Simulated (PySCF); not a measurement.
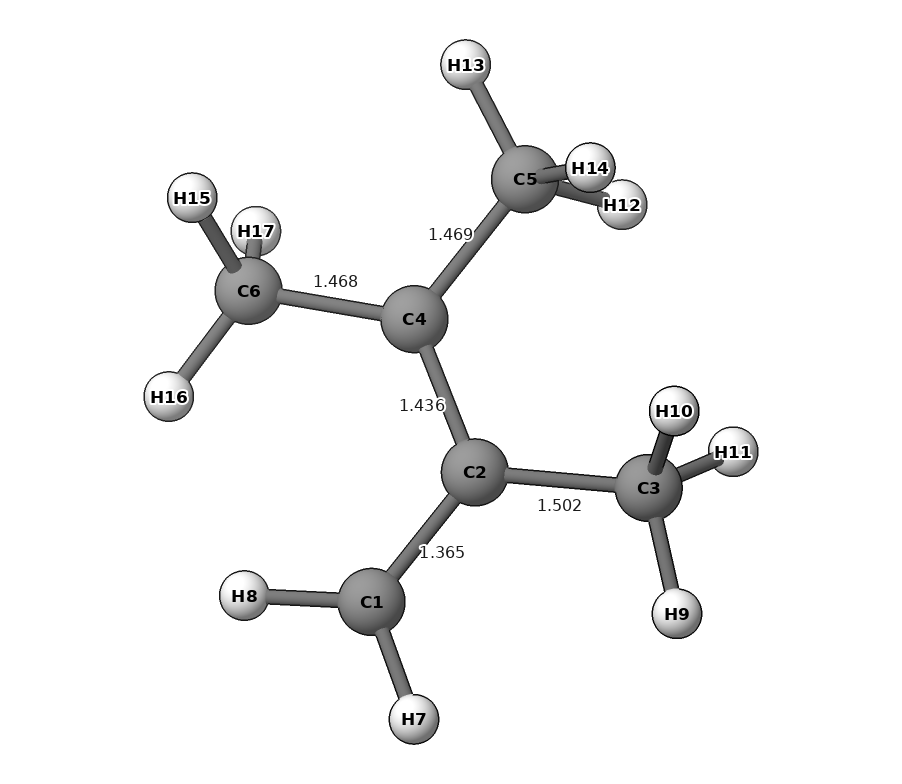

Bond lengths are marked in Å; every bond is drawn as one stick. The species has charge +1 and is a spin singlet. The computed structure is the end point of a PBE0-D3(BJ)/def2-SVP optimisation. No frequency run is at hand to confirm it as a minimum.

### Which of the marked bonds are single, double, triple or aromatic?

C1–C2 double; C2–C3 single; C2–C4 single; C4–C5 single; C4–C6 single. This is one Lewis structure.

### Write the SMILES.

C=C(C)[C+](C)C

Cost: the PBE0-D3(BJ)/def2-SVP geometry optimisation behind this (17 atoms in its input) needed 1.8 min of wall time on one thread (processor not recorded).
